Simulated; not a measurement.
# Rh(110) / 3 layers Ir(110) / Rh(110): resistance against film thickness

How does the resistance across the layers grow with the film in Rh(110) / 3 layers Ir(110) / Rh(110)?

Main program and level: unnamed code; plane-wave DFT, PBE, PAW files; ballistic transport by layer matching (Landauer), zero bias.

## Step 1: Starting point

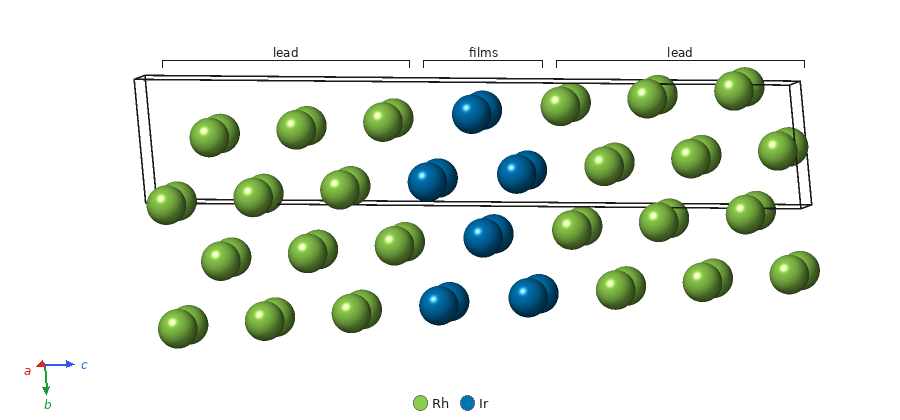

The cell as given, from the side, with the c axis across the page (rhodium green, iridium blue). 2×2×1 cells are drawn.

The cell holds 15 atoms: 12 Rh and 3 Ir. Its edges and angles: a = 2.689 Å, b = 3.803 Å, c = 20.419 Å, α = 84.7°, β = 86.2°, γ = 90.0°. It derives from Rh and Ir. Regions: lead, 12 atoms (12 Rh); films, 3 atoms (3 Ir). The structure is stacked along c, and the current runs across the ab planes.

## Step 2: With 3 layers

The film is laid into the lead at the lead's in-plane lattice, and the cell closes on the lead's own image. The mesh across the current, 28×20, is finer than the density's, because channels open and close sharply across the zone. Energies from -1 to 1 eV in steps of 0.036 eV cover the slope of the Fermi function at 300 K, so the program can form a conductance.

input.yaml reads:

```yaml
crystal:
  lattice:
    - [2.6891977995, 0.0, 0.0]
    - [0.0, 3.8031, 0.0]
    - [1.3445988998, 1.90155, 20.2855953827]
  atoms:
    - { symbol: Rh, position: [0.9834291418, 0.9834291418, 0.0331417164] }
    - { symbol: Rh, position: [0.4502874253, 0.4502874253, 0.0994251493] }
    - { symbol: Rh, position: [0.9171457089, 0.9171457089, 0.1657085822] }
    - { symbol: Rh, position: [0.3840039925, 0.3840039925, 0.231992015] }
    - { symbol: Rh, position: [0.850862276, 0.850862276, 0.2982754479] }
    - { symbol: Rh, position: [0.3177205596, 0.3177205596, 0.3645588808] }
    - { symbol: Ir, position: [0.7840998009, 0.7840998009, 0.4318003981] }
    - { symbol: Ir, position: [0.25, 0.25, 0.5] }
    - { symbol: Ir, position: [0.7159001991, 0.7159001991, 0.5681996019] }
    - { symbol: Rh, position: [0.1822794404, 0.1822794404, 0.6354411192] }
    - { symbol: Rh, position: [0.649137724, 0.649137724, 0.7017245521] }
    - { symbol: Rh, position: [0.1159960075, 0.1159960075, 0.768007985] }
    - { symbol: Rh, position: [0.5828542911, 0.5828542911, 0.8342914178] }
    - { symbol: Rh, position: [0.0497125747, 0.0497125747, 0.9005748507] }
    - { symbol: Rh, position: [0.5165708582, 0.5165708582, 0.9668582836] }
kpoints:
  mp_grid: { grid: [14, 10, 2] }
hamiltonian:
  xc: pbe
scf:
  occupations: { method: fermi_dirac, width: 0.1 }
output:
  transmission: { leads: [[0, 1]], kmesh: [28, 20], e_range: [-1.0, 1.0], de: 0.036 }
  write_potential: true
  write_density: true
  volumetric_format: npy
  elf: true
```

Started as:

```console
$ dft run input.yaml --threads 4 --pin off --max-ram 8192MiB --backend cpu --events-out ev --progress --plain --runs-dir out
```

Numbers of over 12 decimals in the logs are rounded to 6 here.

The log of the run:

```text
Warning: crystal.symmetry: narrowed to the stabiliser of the k-point mesh — unitary ops 8 → 2; excluded 6 operations that carry a point of the 14×10×2 mesh (shift [0, 0, 0]) off the mesh (the run samples exactly the mesh kpoints.mp_grid names, as under crystal.symmetry.detect: false, and its converged state has the mesh's symmetry, not the crystal's; ε∞, the Born charges and the force constants of a linear response (`dielectric:` by the response, `phonons.method: dfpt`) are averaged over those of the crystal's operations that the state keeps within a tolerance, where `mesh_tensors`, `unaveraged_element` or `gamma_mean_max_change_ev_ang2` stands beside them; [rest of the remark cut]
Engine: dft, x86_64-unknown-linux-gnu
Pseudopotentials: kind: paw
Pseudopotential: Rh, paw, valence charge 17, recommended cutoff 420 eV (normal), Rh.paw
Pseudopotential: Ir, paw, valence charge 17, recommended cutoff 420 eV (normal), Ir.paw
Functional definition: PBE
  parameter kappa = 0.804
  parameter beta = 0.066725
  exchange = pbe_x(kappa = kappa, mu = beta*pi^2/3)
  correlation = pbe_c(beta = beta)
Crystal: 15 atoms, lattice volume = 207.467 Å³
Basis set: ecut = 420 eV, 4061 PW (Γ)
Bands: 153, of which v1, the nominal top of the filled ones, is band 128 counted from 1 (127 counted from 0)
Symmetry: 2 space group operations
k-points: 144 of 280
Non-local potential: Rh, projectors of the file, l = 0: 3, l = 1: 2, l = 2: 2, l = 3: 1
Non-local potential: Ir, projectors of the file, l = 0: 3, l = 1: 2, l = 2: 2, l = 3: 1
PAW form: soft (Blöchl's): semilocal exchange-correlation on the pseudo side does not see the compensation charge
PAW one-centre angular grid: Rh, 590 points (default); XC on 64 Gauss nodes
PAW one-centre angular grid: Ir, 590 points (default); XC on 64 Gauss nodes
Initial density: superposition of atomic densities (neutral atoms: chi_scale 0, normalization atom), corrected by the library's trained network
Initial wavefunctions: pseudopotential atomic-orbital guess
Functional: x = pbe(κ = 0.804, μ = 0.219515), c = pbe(β = 0.066725)
SCF iter   1: F=—  HF=-112640.855858 eV  |F-HF|=—  |Δ(HF+E_count)|=         —  Δρ=5.16e-3  dr2=3.22e-1  ethr=1.77e-3  ⟨swp⟩=5.2  Hψ=68062  notcnv=0  defer=497
preconditioner: auto → Kerker (q_TF=auto, 2.824 Å⁻¹)  [metal: Δε(μ)=0.001 eV  Ē_g=6.435 eV  σ=0.100 eV  W_gap=0.00  n_scr=66 (ndim 8)  ℏωp=30.0 eV  f_vac=0.000  D(μ)=19.00/eV (n_scr^D=232)]
SCF iter   2: F=—  HF=-112640.862712 eV  |F-HF|=—  |Δ(HF+E_count)|=   6.85e-3  Δρ=2.67e-3  dr2=1.11e-1  ethr=1.26e-4  ⟨swp⟩=1.0  Hψ=25346  notcnv=0  defer=561
SCF iter   3: F=—  HF=-112640.863167 eV  |F-HF|=—  |Δ(HF+E_count)|=   4.55e-4  Δρ=4.04e-4  dr2=6.20e-3  ethr=4.36e-5  ⟨swp⟩=1.0  Hψ=21360  notcnv=0  defer=561
SCF iter   4: F=—  HF=-112640.862967 eV  |F-HF|=—  |Δ(HF+E_count)|=   2.01e-4  Δρ=1.56e-4  dr2=3.35e-4  ethr=2.43e-6  ⟨swp⟩=1.0  Hψ=21360  notcnv=0  defer=561
SCF iter   5: F=—  HF=-112640.862967 eV  |F-HF|=—  |Δ(HF+E_count)|=   5.32e-8  Δρ=4.16e-5  dr2=1.92e-5  ethr=1.31e-7  ⟨swp⟩=1.7  Hψ=23691  notcnv=0  defer=561
SCF iter   6: F=—  HF=-112640.862953 eV  |F-HF|=—  |Δ(HF+E_count)|=   1.36e-5  Δρ=9.98e-6  dr2=4.22e-7  ethr=7.53e-9  ⟨swp⟩=1.5  Hψ=21635  notcnv=0  defer=561
SCF iter   7: F=—  HF=-112640.862953 eV  |F-HF|=—  |Δ(HF+E_count)|=   3.54e-8  Δρ=3.35e-6  dr2=1.56e-7  ethr=3.92e-11  ⟨swp⟩=7.8  Hψ=53499  notcnv=0
SCF iter   8: F=-112640.862953 eV  HF=-112640.862953 eV  |F-HF|=5.18e-9  |Δ(HF+E_count)|=   2.58e-9  Δρ=9.00e-7  dr2=6.05e-9  ethr=3.92e-11  ⟨swp⟩=2.0  Hψ=35866  notcnv=0
SCF 1 converged in 8 iterations: F = -112640.862953 eV  dr2 = 6.05e-9
  greatest PAW one-centre occupation: 1.000 electrons in one spin orbital (limit 2), on the Ir atom at site 7 (counted from 0), in its partial waves of l = 0
transmission: 1244 of 12408 steps passed
transmission: 2484 of 12408 steps passed
[...]
transmission: 12408 of 12408 steps passed
SCF converged after 8 iterations
Free energy (F): -112640.862953 eV
Harris-Foulkes:  -112640.862953 eV  (|F-HF|=5.18e-9)
Internal energy: -112640.233566 eV  (E = F + TS)
E sigma→0 (E₀):  -112640.548260 eV
Entropy (-TS):   -0.629387 eV (-41.959 meV/atom)
Fermi energy:    23.069106 eV
--- Per-component energies (eV) ---
  E_band       = -1266.758720
  E_kinetic    = 8752.846089
  E_local      = -21999.079413  (includes V_loc(G=0)·N_el)
  E_nonlocal   = 4472.283145
  E_hartree    = 7851.026835
  E_xc         = -3469.323001
  E_vxc        = -4246.772883  (∫ρ·V_xc dr)
  E_paw        = -70712.837775  (= ΣΔE_a)
  E_vpaw       = -3948.098327  (= ΣTr[D̂ρ^β])
  E_aug_tail   = 0.010413  (compensation charges beyond the density's cutoff)
  E_ewald      = -37535.159859
  E_smearing   = -0.629387  (= −TS)
  E_closure    = 0.000000  (closes the sum)
  Σ components = -112640.862953   (vs F -112640.862953, Δ=0.00e0)
--- Band table (eV; the first three rows and the last of 144) ---
  k-point 0: bands = [... 124 lower, 22.1466, 22.2128, 22.6197, 22.6904, 22.7199, 22.7891, 23.0334, 23.0495, ... 21 higher]
  k-point 1: bands = [... 124 lower, 22.2766, 22.3029, 22.4298, 22.5862, 22.5991, 22.6494, 23.1630, 23.2717, ... 21 higher]
  k-point 2: bands = [... 124 lower, 22.4208, 22.4960, 22.5147, 22.5262, 22.6065, 22.6517, 23.1745, 23.1920, ... 21 higher]
  k-point 143: bands = [... 124 lower, 23.5411, 23.5439, 23.5897, 23.6179, 23.6304, 23.6900, 23.7102, 23.8503, ... 21 higher]
--- Transmission ---
  basis      : 89 plane waves across, 44 finite elements along
  points     : 282, standing for a mesh of 28 x 20
  filling    : by the input's occupations and mesh, since the crystals that have channels conduct as metals do. If one of these is a semiconductor, that mesh has misplaced its level
  energies   : 56 from -1.000000 to 0.980000 eV about the Fermi level, 0.036000 eV apart; the leads are filled to 0.000000 eV, and channels, transmission and decay are at 0.008000 eV
  crystal 0  : Rh2, at the sites [0, 1], period 2.6892 Å, over 16.14 Å; its Hamiltonian steps by up to 8.5 meV
    offset         : up to 0.0000 Å between an atom of the period and one for which it stands
    filled         : 11.2 meV under the level at which it is neutral
    channels       : 3.060714e0 a spin
    conductance    : 2.3021e15 S/m² at 300 K; may be off by some 0.0 % by where its bands' edges are placed, 3.4 % from the k-mesh, 0.4 % from the distance to neutral
    slowest decay  : 0.0246 /Å at (-0.3929, 0.3500)
  junction   : crystal 0 to crystal 0, -0.00 to 17.60 Å
    transmission   : 2.791771e0 a spin
    conductance    : 2.1022e15 S/m² at 300 K (2.1310e15 on every other point, 2.0965e15 on every other energy)
    error estimate : 0.3 % from the energy spacing and 0.0 % from band edges of the leads and from resonances (wavevectors taken as independent; lower de), 3.0 % from the k-mesh, 52.0 % from the steps of its leads' Hamiltonians or their offsets (lay more layers), 0.2 % from the distance to neutral
    resistance     : 4.1337e-5 Ω µm² beyond half of each lead's own
```

Elapsed: 10 min, on 4 threads of Intel Xeon 6975P-C (Granite Rapids), shared host; peak memory 3.1 GiB.

In the SCF lines HF is the Harris–Foulkes energy and dr2 the Hartree energy of the density residual, in eV; the loop may stop once dr2 is under the threshold and the program's other checks hold. Hψ counts applications of the Hamiltonian.

This step gave:

* free energy: -112640.8630 eV
* energy at zero smearing: -112640.5483 eV
* Fermi energy: 23.07 eV
* cell area: 10.23 Å²
* step of the lead's potential: 8.5 meV
* ballistic conductance of the lead: 2.30e15 S/m²
* estimated errors of the lead's conductance: 0, 3.4, 0.4 % (band edges, k-mesh, distance from neutral)
* lead conductance per cell: 3.039 G₀
* conductance of the junction: 2.10e15 S/m²
* junction conductance per cell: 2.775 G₀
* estimated errors of the junction's conductance: 0.3, 0, 3, 52, 0.2 % (energy step, band edges, k-mesh, leads' steps, distance from neutral)
* area resistance that the stack adds (contact term taken off, spin by spin): 0.04134 fΩ m²

Per spin. Transmission, zone mean against energy, zero at the Fermi level:

```
energy (eV)  transmission, zone mean
     -1.000                     2.57
     -0.892                     2.58
     -0.784                     2.55
     -0.712                     2.57
     -0.604                     2.62
     -0.496                     2.62
     -0.388                     2.66
     -0.316                     2.70
     -0.208                     2.70
     -0.100                     2.79
      0.008                     2.79
      0.116                     2.81
      0.152                     2.86
      0.188                     2.83
      0.296                     2.77
      0.404                     2.60
      0.512                     2.23
      0.584                     1.91
      0.692                     1.48
      0.800                     1.21
      0.908                     1.06
```

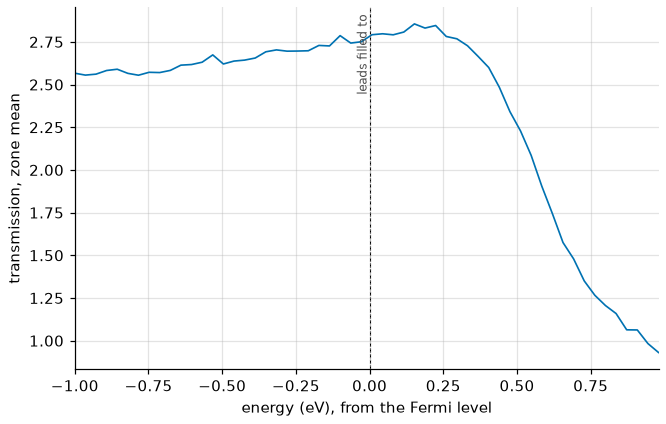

Transmission, zone mean against energy.

Per spin. Table of open channels, zone mean, lead by energy, zero at the Fermi level:

```
energy (eV)  open channels, zone mean, lead
     -1.000                            3.01
     -0.892                            2.92
     -0.784                            2.89
     -0.712                            2.88
     -0.604                            2.86
     -0.496                            2.88
     -0.388                            2.86
     -0.316                            2.92
     -0.208                            2.91
     -0.100                               3
      0.008                            3.06
      0.116                            3.12
      0.188                             3.2
      0.296                            3.25
      0.404                            3.37
      0.512                            3.09
      0.584                            2.69
      0.692                            2.08
      0.800                            1.71
      0.908                            1.44
```

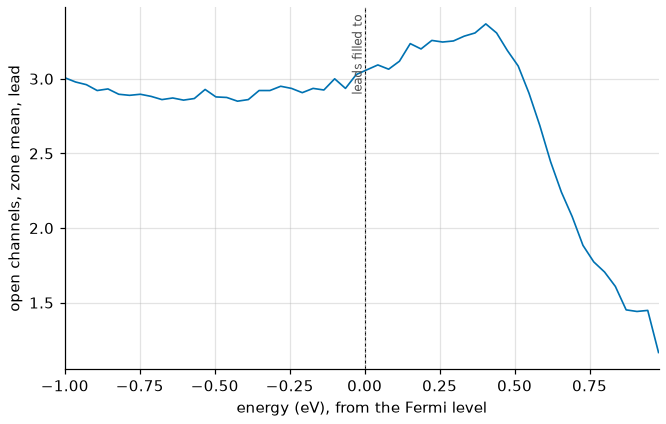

Open channels, zone mean, lead against energy.

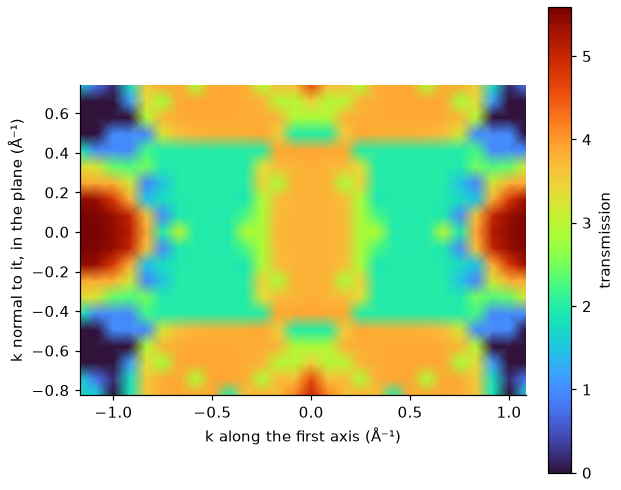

Transmission over k1 and k2. At 0.0080 eV from the Fermi level.

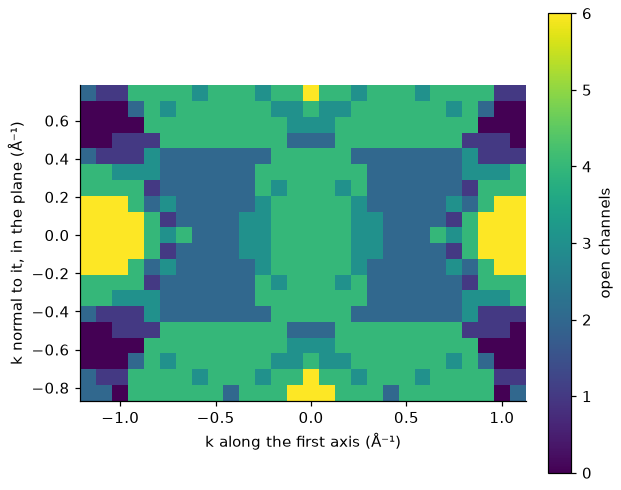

Open channels over k1 and k2. At 0.0080 eV from the Fermi level.

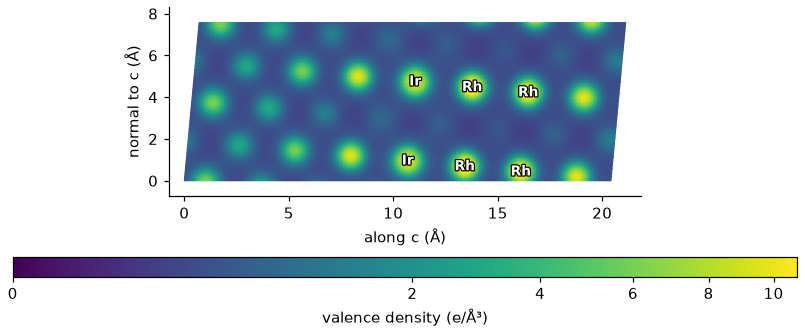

Valence density in the cb plane at fractional x = 0.182, with atoms of Ir and Rh within 0.2 Å of it. It is the smooth field of the valence electrons, not physical close to the nuclei. The colour scale is stretched toward low values.

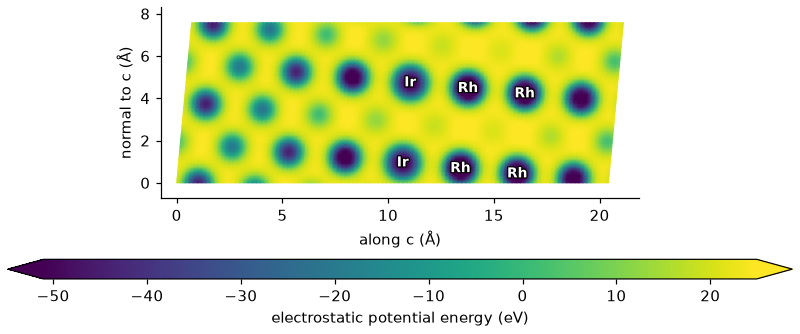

Electrostatic potential energy in the cb plane at fractional x = 0.182, with atoms of Ir and Rh within 0.2 Å of it. With pseudopotentials it is smooth inside the atoms' cores, unlike the true potential.

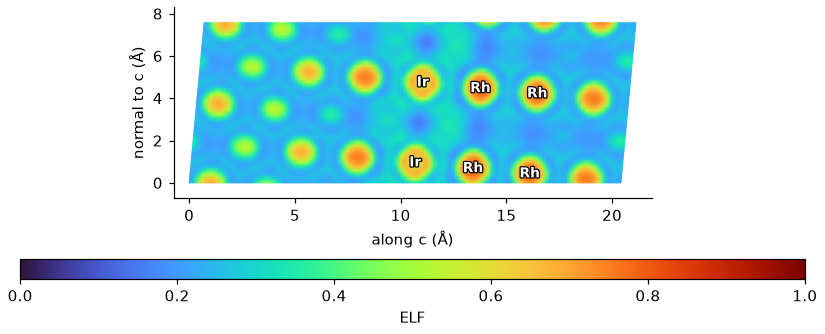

ELF in the cb plane at fractional x = 0.182, with atoms of Ir and Rh within 0.2 Å of it. It is the smooth field of the valence electrons, not physical close to the nuclei.

The lead's potential steps by 8.5 meV from period to period, small in itself. The program estimates the junction's conductance to 3 % from the k-mesh, 0.2 % from the leads' distance from neutral and 52 % from their steps; more lead layers would test the latter.

By hand: 1/G − 1/G_lead = 1/2.102 − 1/2.302 = 0.0413 fΩ m² with G in 10¹⁵ S/m².

## Step 3: With 5 layers, film layers 5

The stack now holds 5 film layers; the k-mesh follows the cell, and the energies span -0.27 to 0.27 eV.

System of this step: Rh(110) / 5 layers Ir(110) / Rh(110). The cell holds 17 atoms: 12 Rh and 5 Ir. Its edges and angles: a = 2.689 Å, b = 3.803 Å, c = 23.170 Å, α = 85.3°, β = 86.7°, γ = 90.0°. It derives from Rh and Ir. Regions: lead, 12 atoms (12 Rh); films, 5 atoms (5 Ir). The structure is stacked along c, and the current runs across the ab planes.

input.yaml reads:

```yaml
crystal:
  lattice:
    - [2.6891977995, 0.0, 0.0]
    - [0.0, 3.8031, 0.0]
    - [1.3445988998, 1.90155, 23.0525344397]
  atoms:
    - { symbol: Rh, position: [0.9854181012, 0.9854181012, 0.0291637977] }
    - { symbol: Rh, position: [0.4562543035, 0.4562543035, 0.087491393] }
    - { symbol: Rh, position: [0.9270905059, 0.9270905059, 0.1458189883] }
    - { symbol: Rh, position: [0.3979267082, 0.3979267082, 0.2041465836] }
    - { symbol: Rh, position: [0.8687629105, 0.8687629105, 0.2624741789] }
    - { symbol: Rh, position: [0.3395991129, 0.3395991129, 0.3208017742] }
    - { symbol: Ir, position: [0.8100137712, 0.8100137712, 0.3799724575] }
    - { symbol: Ir, position: [0.2800068856, 0.2800068856, 0.4399862288] }
    - { symbol: Ir, position: [0.75, 0.75, 0.5] }
    - { symbol: Ir, position: [0.2199931144, 0.2199931144, 0.5600137712] }
    - { symbol: Ir, position: [0.6899862288, 0.6899862288, 0.6200275425] }
    - { symbol: Rh, position: [0.1604008871, 0.1604008871, 0.6791982258] }
    - { symbol: Rh, position: [0.6312370895, 0.6312370895, 0.7375258211] }
    - { symbol: Rh, position: [0.1020732918, 0.1020732918, 0.7958534164] }
    - { symbol: Rh, position: [0.5729094941, 0.5729094941, 0.8541810117] }
    - { symbol: Rh, position: [0.0437456965, 0.0437456965, 0.912508607] }
    - { symbol: Rh, position: [0.5145818988, 0.5145818988, 0.9708362023] }
kpoints:
  mp_grid: { grid: [14, 10, 2] }
hamiltonian:
  xc: pbe
scf:
  occupations: { method: fermi_dirac, width: 0.1 }
output:
  transmission:
    leads: [[0, 1]]
    kmesh: [28, 20]
    e_range: [-0.27, 0.27]
    de: 0.036
  write_potential: true
  write_density: true
  volumetric_format: npy
```

The log of the run:

```text
[...]
Crystal: 17 atoms, lattice volume = 235.765 Å³
Basis set: ecut = 420 eV, 4635 PW (Γ)
Bands: 174, of which v1, the nominal top of the filled ones, is band 145 counted from 1 (144 counted from 0)
Symmetry: 2 space group operations
k-points: 144 of 280
[...]
--- Transmission ---
  basis      : 89 plane waves across, 48 finite elements along
  points     : 282, standing for a mesh of 28 x 20
[...]
filled         : 11.2 meV under the level at which it is neutral
    channels       : 3.089286e0 a spin
[...]
slowest decay  : 0.0179 /Å at (0.3929, 0.3500)
  junction   : crystal 0 to crystal 0, 0.00 to 20.36 Å
    transmission   : 2.671316e0 a spin
[...]
resistance     : 6.1849e-5 Ω µm² beyond half of each lead's own
[key lines of the parts left out:]
SCF converged after 8 iterations
Free energy (F): -136511.472761 eV
Fermi energy:    23.395845 eV
```

Elapsed: 4.7 min, on 4 threads; peak memory 3.8 GiB; 17 min of CPU time.

Numbers from this step:

| Property | Result |
| --- | --- |
| free energy | -136511.4728 eV |
| energy at zero smearing | -136511.1295 eV |
| Fermi energy | 23.40 eV |
| step of the lead's potential | 9.2 meV |
| conductance of the junction | 2.02e15 S/m² |
| junction conductance per cell | 2.660 G₀ |
| estimated errors of the junction's conductance | 0.1, 0.1, 2.9, 19.7, 0.1 % (energy step, band edges, k-mesh, leads' steps, distance from neutral) |
| area resistance that the stack adds (contact term taken off, spin by spin) | 0.06185 fΩ m² |

Per spin. Transmission, zone mean against energy, zero at the Fermi level:

```
energy (eV)  transmission, zone mean
     -0.270                     2.61
     -0.234                     2.59
     -0.198                     2.61
     -0.162                     2.63
     -0.126                     2.66
     -0.090                     2.69
     -0.054                     2.65
     -0.018                     2.65
      0.018                     2.67
      0.054                     2.68
      0.090                     2.67
      0.126                     2.69
      0.162                     2.69
      0.198                     2.69
      0.234                     2.68
      0.270                     2.65
```

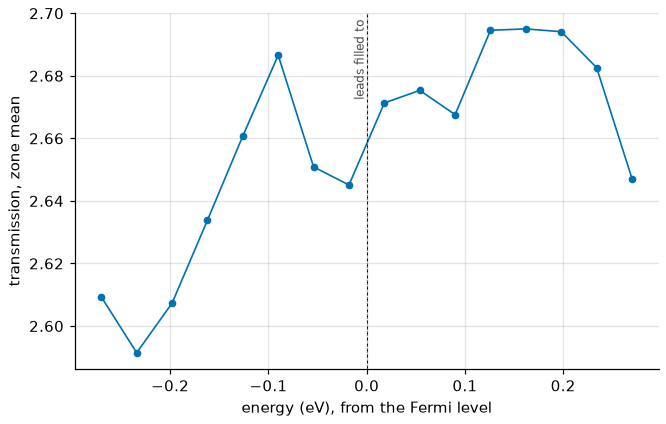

Transmission, zone mean against energy.

The conductance of the junction is 2.0e15 S/m², 4.1 % under the 2.1e15 S/m² of the last finished run, no more than the error estimates, leads' steps apart, of 3 and 2.9 % together. The estimate from the leads' steps, 20 %, is larger still.

[end of part 1 of 3]

[Logs are printed without paths, hosts, clocks, repeated set-up lines and the standing remarks that a program may print on its own settings, such as how far it seeks lower states.]

[Hosts, paths, dates, database ids (printed as entryN), source tags and the programs' standing remarks are cut or masked in the printed files.]
